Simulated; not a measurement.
**Single-point calculation of SiH3SO3 (charge −1)**

SiH3SO3, charge −1, SMILES O=S(=O)=O.[SiH3-], computed with BHLYP/pcseg-1, RKS, dispersion D4.

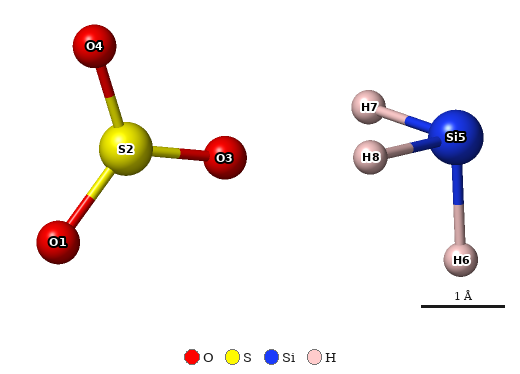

The structure (ball-and-stick view, seen at a tilt; atoms are numbered from 1 in the order of the input). Bond lengths as drawn: H–Si 1.55 Å and O–S 1.42 Å.

## The input
```yaml
crystal:
  periodic: [false, false, false]
  atoms:
    - {symbol: O, position_ang: [-1.120230, -0.683760, 0.536200]}
    - {symbol: S, position_ang: [0.000050, -0.000150, -0.000380]}
    - {symbol: O, position_ang: [1.307630, -0.327510, 0.440320]}
    - {symbol: O, position_ang: [-0.187450, 1.011420, -0.976150]}
    - {symbol: Si, position_ang: [4.781710, -1.275700, 0.876420]}
    - {symbol: H, position_ang: [4.563620, -2.390010, 1.925070]}
    - {symbol: H, position_ang: [4.541830, -2.211810, -0.329920]}
    - {symbol: H, position_ang: [3.316180, -0.787150, 0.929180]}
basis:
  gaussian: {orbitals: pcseg-1.json}
total_charge: -1
hamiltonian: {xc: {name: BHLYP}, dispersion: d4}
```

Machine: 1 thread of Intel Xeon @ 2.70GHz, 189 GiB of memory available, shared host.

Command:
```bash
dft run in.yaml --threads 1 --pin off --max-ram 2610MiB --events-out events.jsonl --progress --plain --runs-dir runs
```

## Log
```
Functional definition: BHLYP
  name "BHLYP"
  parameter a = 0.5
  exchange = (1 - a)*b88_x + a*exact_x
  correlation = lyp_c
871 factors; integrals over basis functions are off by at most 1.5e-3 eV
mean field evaluation 1: about -24885.0233 eV, gradient 6.0e1 eV
mean field evaluation 2: about -24856.1813 eV, gradient 9.3e1 eV
mean field evaluation 4: about -24892.2317 eV, gradient 8.5e0 eV
mean field evaluation 8: about -24893.1928 eV, gradient 2.6e0 eV
mean field evaluation 16: about -24893.2095 eV, gradient 2.8e-3 eV
mean field -24893.20952688 eV, -914.8085768895 hartree, gradient 5.6e-5 eV, S^2 0.000000; 0 other end points of the search recorded, 0 dependent functions left out
reference -24893.20971689 eV, -914.8085838722 hartree; 29, 29 occupied and 64, 64 virtual orbitals, 871 factors
Total energy: -24893.40056201 eV, -914.8155973010 hartree
```

## Results in brief

| quantity | value |
| --- | --- |
| outcome | converged |
| total energy | −914.815597 hartree |
| SCF energy | −914.808584 hartree |
| dispersion energy | −0.007013 hartree |
| basis functions | 93 |
| SCF solution under orbital rotations | stable |
| wall time | 4.2 s |
| peak memory | 0.18 GiB |
